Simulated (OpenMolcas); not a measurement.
**Run report: N2O, spin-orbit calculation (part 1 of 3)**

System: N2O.
Method: CASPT2/ANO-R1, sfX2C (OpenMolcas 26.06).

The geometry comes from this level: PBE0-D4/def2-TZVP.

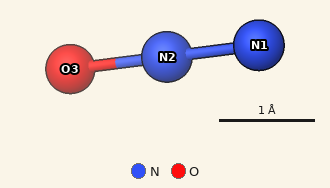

Fig. 1: The structure as given in the input (ball-and-stick view, seen at a tilt; atoms are numbered from 1 in the order of the input). Bond lengths as drawn: N–N 1.12 Å and N–O 1.17 Å.

The input:
```
>>> EXPORT MOLCAS_PRINT=2
&gateway
basisset
N.ANO-R1....
N1 -0.511700 1.001300 -0.167900 angstrom
N2 -0.008400 0.016500 -0.002800 angstrom
End of Basis
basisset
O.ANO-R1....
O3 0.520100 -1.017800 0.170700 angstrom
End of Basis
finite
rx2c
amfi
angmom
0.0 0.0 0.0
&seward
&rasscf
fileorb
$CurrDir/step2.RasOrb
spin
1
nactel
2 0 0
inactive
10
ras2
2
orblisting
Nothing
&caspt2
ipea
0
imaginary
0.1
>>> COPY $Project.JobMix JOB001
&rasscf
fileorb
$CurrDir/step2.RasOrb
spin
3
nactel
2 0 0
inactive
10
ras2
2
orblisting
Nothing
&caspt2
ipea
0
imaginary
0.1
>>> COPY $Project.JobMix JOB002
&rassi
nrofjobiphs
2 all
spinorbit
ejob
socoupling
10
```

Machine: 1 thread of Intel Xeon @ 2.50GHz (Skylake/Cascade Lake), 176 GiB of memory available, shared host.

Launch command:
```bash
export MOLCAS_MEM=1860
pymolcas step12.input > step12.log
```

Log:
```
--- Start Module: gateway ---

                                              &GATEWAY

                       available to each process: 1.9 GB of memory, 1 thread

++    Symmetry information:
      ---------------------

                    Character Table for C1

                             E
                    a        1  x, y, xy, Rz, z, xz, Ry, yz, Rx, I
--

++    Basis set information:
      ----------------------

      Basis set label: N.ANO-R...3S2P1D.

      Electronic valence basis set:
      ------------------
      Associated Effective Charge   7.000000 au
      Associated Actual Charge      7.000000 au
      Nuclear Model: Finite nucleus - Gaussian distribution
        Gaussian exponent, Xi/bohr**(-2):  6.28656E+08

      Shell  nPrim  nBasis  Cartesian Spherical Contaminant
         s      13       3        X
         p       8       2        X
         d       4       1                 X

      Basis set label: O.ANO-R...3S2P1D.

      Electronic valence basis set:
      ------------------
      Associated Effective Charge   8.000000 au
      Associated Actual Charge      8.000000 au
      Nuclear Model: Finite nucleus - Gaussian distribution
        Gaussian exponent, Xi/bohr**(-2):  5.86314E+08

      Shell  nPrim  nBasis  Cartesian Spherical Contaminant
         s      13       3        X
         p       8       2        X
         d       4       1                 X
--

++    Molecular structure info:
      -------------------------

                    ************************************************
                    **** Cartesian Coordinates / bohr, angstrom ****
                    ************************************************

     Center  Label                x              y              z                     x              y              z
        1      N1              -0.966973       1.892183      -0.317285             -0.511700       1.001300      -0.167900
        2      N2              -0.015874       0.031180      -0.005291             -0.008400       0.016500      -0.002800
        3      O3               0.982847      -1.923363       0.322576              0.520100      -1.017800       0.170700

                    ***************************************
                    *    InterNuclear Distances / bohr    *
                    ***************************************

               1 N1            2 N2            3 O3
    1 N1       0.000000
    2 N2       2.113116        0.000000
    3 O3       4.332391        2.219275        0.000000

                    *******************************************
                    *    InterNuclear Distances / angstrom    *
                    *******************************************

               1 N1            2 N2            3 O3
    1 N1       0.000000
    2 N2       1.118213        0.000000
    3 O3       2.292602        1.174390        0.000000

                    **************************************
                    *    Valence Bond Angles / degree    *
                    **************************************
                          Atom centers                 Phi
                      1 N1       2 N2       3 O3       179.99
--

            Nuclear Potential Energy             61.34786172 au

--- Stop Module: gateway /rc=_RC_ALL_IS_WELL_ ---

--- Start Module: seward ---

                                              &SEWARD

                       available to each process: 1.9 GB of memory, 1 thread

               SEWARD will generate:
                  Multipole Moment integrals up to order  2
                  Kinetic Energy integrals
                  Nuclear Attraction integrals (finite nuclei - Gaussian type)
                  One-Electron Hamiltonian integrals
                  Velocity integrals
                  Relativistic X2C integrals
                  Orbital angular momentum around (  0.0000   0.0000   0.0000 )
                  Velocity quadrupole around (  0.0445  -0.0871   0.0146 )
                  Atomic mean-field integrals
                  Two-Electron Repulsion integrals

                   Integrals are discarded if absolute value <: 1.00E-14
                   Integral cutoff threshold is set to       <: 1.00E-16

            Nuclear Potential Energy             61.34786172 au

      Basis set specifications :
      Symmetry species         a
      Basis functions           42

--- Stop Module: seward /rc=_RC_ALL_IS_WELL_ ---
--- Module seward spent 2 seconds ---

--- Start Module: rasscf ---

                                              &RASSCF

                       available to each process: 1.9 GB of memory, 1 thread

      Header of the ONEINT file:
      --------------------------

      OrdInt status: non-squared

      Cartesian coordinates in angstrom:
      -----------------------------------------------------
      No.  Label        X            Y            Z
      -----------------------------------------------------
       1   N1        -0.51170000   1.00130000  -0.16790000
       2   N2        -0.00840000   0.01650000  -0.00280000
       3   O3         0.52010000  -1.01780000   0.17070000
      -----------------------------------------------------
      Nuclear repulsion energy =   61.34786172

++    Wave function specifications:
      -----------------------------

      Number of closed shell electrons          20
      Number of electrons in active shells       2
      Max number of holes in RAS1 space          0
      Max nr of electrons in RAS3 space          0
      Number of inactive orbitals               10
      Number of active orbitals                  2
      Number of secondary orbitals              30
      Spin quantum number                      0.0
      State symmetry                             1
--

++    Orbital specifications:
      -----------------------

      Symmetry species                           1
                                                 a
      Frozen orbitals                            0
      Inactive orbitals                         10
      Active orbitals                            2
      RAS1 orbitals                              0
      RAS2 orbitals                              2
      RAS3 orbitals                              0
      Secondary orbitals                        30
      Deleted orbitals                           0
      Number of basis functions                 42
--

++    CI expansion specifications:
      ----------------------------

      Number of CSFs                             3
      Number of spin combinations                3
      Number of determinants                     4
      Number of root(s) required                 1
      Root chosen for geometry opt.              1
      CI root used                               1

      highest root included in the CI            1
      max. size of the explicit Hamiltonian      3
--

++    Optimization specifications:
      ----------------------------

      RASSCF algorithm: Conventional
      Maximum number of macro iterations       200
      Maximum number of SX iterations          100
      Threshold for RASSCF energy            1.000E-08
      Threshold for max MO rotation          1.000E-01
      Threshold for max BLB element          1.000E-04
      Level shift parameter                  5.000E-01
      Make Quasi-Newton update
--

      The MO-coefficients are taken from the file:
      step2.RasOrb
      Title: RASSCF average (pseudo-natural) orbitals

      Total molecular charge    0.00

      ************************************************************************************************************************
      *                                            Wave function control section                                             *
      ************************************************************************************************************************

                                         RASSCF iterations: Energy and convergence statistics
                                         ----------------------------------------------------

          iter iter root      energy       change     param      element    value   shift minimum  type update hh:mm:ss
 Nr of preliminary CI iterations:   1
        1   1    3    1  -183.87386096    0.00E+00   3.23E-05   10  14 1 -4.24E-05   0.00   0.00    SX    NO    0:00:00
        2   1    4    1  -183.87386097   -3.06E-09  -1.51E-05    8  17 1  1.53E-05   0.00   0.00    SX    NO    0:00:00
        3   1    4    1  -183.87386097    5.37E-10   2.56E-05   10  14 1 -3.37E-05   0.00   0.00    SX    NO    0:00:00
        4   1    4    1  -183.87386097   -1.00E-09  -1.28E-05   10  14 1  1.68E-05   0.00   0.00    SX    NO    0:00:00
      Convergence after  4 iterations
        5   1    4    1  -183.87386097    3.58E-10  -1.28E-05   10  14 1 -2.93E-05   0.00   0.00    SX    NO    0:00:00

      ************************************************************************************************************************
                                                      Wave function printout:
                       occupation of active orbitals, and spin coupling of open shells (u,d: Spin up or down)
      ************************************************************************************************************************

      Note: transformation to natural orbitals
      has been made, which may change the order of the CSFs.

      printout of CI-coefficients larger than  0.05 for root  1
      energy=    -183.873861
      conf/sym  11     Coeff  Weight
             1  20   0.98301 0.96630
             3  02  -0.18356 0.03370

      Natural orbitals and occupation numbers for root  1
      sym 1:   1.932608   0.067392

      ************************************************************************************************************************
      *                                                    Final results                                                     *
      ************************************************************************************************************************

++    Final optimization conditions:
      ------------------------------

      Average CI energy                            -183.87386097
      RASSCF energy for state  1                   -183.87386097
      Super-CI energy                                -0.00000000
      RASSCF energy change                            0.00000000
      Max change in MO coefficients              -9.316E-06
      Max non-diagonal density matrix element    -1.279E-05
      Maximum BLB matrix element                 -2.932E-05
      (orbital pair  10,  14 in symmetry   1)
      Norm of electronic gradient            4.194E-05
--

      Final state energy(ies):
      ------------------------

::    RASSCF root number  1 Total energy:   -183.87386097
      Von Neumann Entropy (Root   1) =  0.21260

      Mulliken population analysis for root number:  1
      -----------------------------------------------

++    Molecular charges:
      ------------------

      Mulliken charges per centre
      ---------------------------

                N1      N2      O3
      Total    7.0449  6.7055  8.2496

      N-E     -0.0449  0.2945 -0.2496

      Total electronic charge=   22.000000

      Total            charge=   -0.000000
--

      Expectation values of various properties for root number:  1
      -----------------------------------------------------------

++    Molecular properties:
      ---------------------

      Charge (e):
                      =   -0.0000
      Dipole Moment (debye):
      Origin of the operator (angstrom)=    0.0235   -0.0461    0.0077
                   X= -3.1420E-01               Y=  6.1498E-01               Z= -1.0320E-01           Total=  6.9826E-01
      Quadrupole Moment (debye*angstrom):
      Origin of the operator (angstrom)=    0.0235   -0.0461    0.0077
                  XX= -1.5945E+01              XY=  1.5461E+00              XZ= -3.2127E-01              YY= -1.8205E+01
                  YZ=  4.8407E-01              ZZ= -1.5211E+01
      In traceless form (debye*angstrom)
                  XX=  7.6280E-01              XY=  2.3192E+00              XZ= -4.8190E-01              YY= -2.6269E+00
                  YZ=  7.2610E-01              ZZ=  1.8641E+00
--

      LoProp population analysis for root number:  1
      -----------------------------------------------

++    LoProp analysis:
      ----------------

++    Static properties:
      ------------------

      LoProp Charges per center

                   N1       N2       O3
      Nuclear      7.0000   7.0000   8.0000
      Electronic  -7.1245  -6.5265  -8.3490

      Total       -0.1245   0.4735  -0.3490
--

      Natural Bond Order analysis for root number:  1

++    Natural Bond Order analysis
      ---------------------------
      Based on LoProp computed density
      -------------------------------------------------------------------------------------
      Atom A       Atom B       Bond Order
      -------------------------------------------------------------------------------------
      NBO located      0.997 non-bonded electrons on atom N1
      NBO located      0.997 non-bonded electrons on atom N2
      NBO located      0.999 non-bonded electrons on atom O3
      NBO located      0.935 non-bonded electrons on atom O3
      The remaining    8.428 electrons are to be considered as diffuse
--

--

      Average orbitals are written to the RASORB file
      Natural orbitals for root   1 are written to the RASORB.1 file
      Spin density orbitals for root   1 are written to the SPDORB.1 file

--- Stop Module: rasscf /rc=_RC_ALL_IS_WELL_ ---

--- Start Module: caspt2 ---

                                              &CASPT2

                       available to each process: 1.9 GB of memory, 1 thread

++    Wave function specifications:
      -----------------------------

      Number of closed shell electrons          14
      Number of electrons in active shells       2
      Max number of holes in RAS1 space          0
      Max number of electrons in RAS3 space      0
      Number of inactive orbitals                7
      Number of active orbitals                  2
      Number of secondary orbitals              30
      Spin quantum number                      0.0
      State symmetry                             1
      Number of CSFs                             3
      Number of CASSCF root(s) available         1
      CASPT2 state passed to geometry opt.       1
      A file JOBMIX will be created
      This is a CASSCF or RASSCF reference function
--

++    Orbital specifications:
      -----------------------
```

Cost: the OpenMolcas run behind this (3 atoms in its input) took 6.6 s on one thread of Intel Xeon Platinum 8259CL (Skylake/Cascade Lake). The machine was shared with other jobs, which can slow a run.
